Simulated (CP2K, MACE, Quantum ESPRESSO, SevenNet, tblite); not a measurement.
# Pressure against volume in rock-salt KCl, displaced supercell (64 atoms), CP2K double zeta, PBE

The cell holds 64 atoms: 32 K and 32 Cl. Cell: a = 12.587 Å, b = 12.587 Å, c = 12.586 Å, α = 90.0°, β = 90.0°, γ = 88.3°. It derives from KCl (rock-salt), repeated 2×2×2. Rock-salt KCl (a = 6.293 Å), 2 x 2 x 2 conventional cells, xy shear strain +3 %; every coordinate displaced by a Gaussian of 0.07 Å.

Calculated with CP2K 2026.2: PBE; DZVP-MOLOPT-SR, GTH-PBE potentials, 600 Ry; k-points Γ. The unchanged cell has V0 = 31.145 Å³ an atom and P0 = 1.200 GPa. It is scaled evenly, with fractional positions held.

| volume (Å³/atom) | pressure (GPa) |
| --- | --- |
| 29.276 | 2.737 |
| 30.210 | ? |
| 32.079 | 0.6009 |
| 33.013 | 0.092 |

**Question.** Fit a second-order expansion in ln V to the rows given and interpolate to the withheld row.

**Working.**

To second order in u = ln(V/V0), P = P0 − B u + ½ B B′ u², with B the bulk modulus at V0 and B′ its pressure derivative. So v = (P − P0)/u is a line in u, with intercept −B and slope ½ B B′.

```
         u   v (GPa)
-0.0618754  -24.8370
 0.0295588  -20.2613
 0.0582689  -19.0119
```

With n = 3: mean u = 0.00865077, mean v = -21.3701, Σ(u − ū)² = 0.0078730, Σ(u − ū)(v − v̄) = 0.38470. Slope b = 0.38470 / 0.0078730 = 48.863; intercept a = v̄ − b ū = -21.793.

So B = 21.8 GPa and B′ = 2b/B = 4.5. At the withheld volume u = -0.03046, v = a + b u = -23.28 GPa, and P = P0 + u v.

Prediction at 30.210: 1.909 GPa. The run gave 1.905 GPa, so the fit is high by 0.0039 GPa (0.21 % of the value).

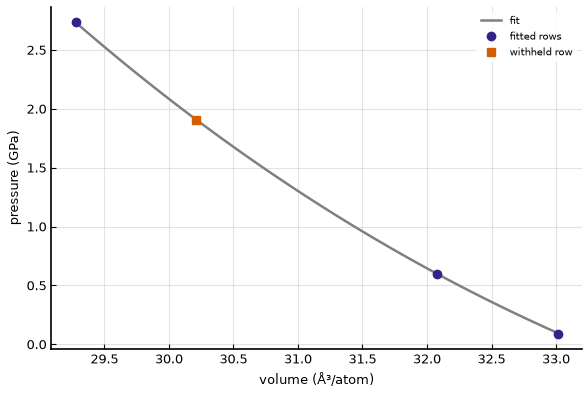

The fit, the rows that it rests on and the withheld row.

B′ = 4.5 rests on three points. Among the rows given, the largest miss of the fit is at 33.013, by 0.0039 GPa (0.15 % of the range of the table).

Limits: Static cells at zero temperature, with the cell shape held.

Measured cost of this study's runs, whether or not they are used above (CP2K, single point, PBE, KCl, 64 atoms, k-mesh 1×1×1, basis DZVP-MOLOPT-SR-GTH): 5 runs, 3 to 3.2 min each, on 2 threads of Arm Neoverse V1, shared host.

[Logs are printed without paths, hosts, clocks, repeated set-up lines and the standing remarks that a program may print on its own settings, such as how far it seeks lower states.]

[Hosts, paths, dates, database ids (printed as entryN), source tags and the programs' standing remarks are cut or masked in the printed files.]

[This study's Quantum ESPRESSO runs used version 7.5.]
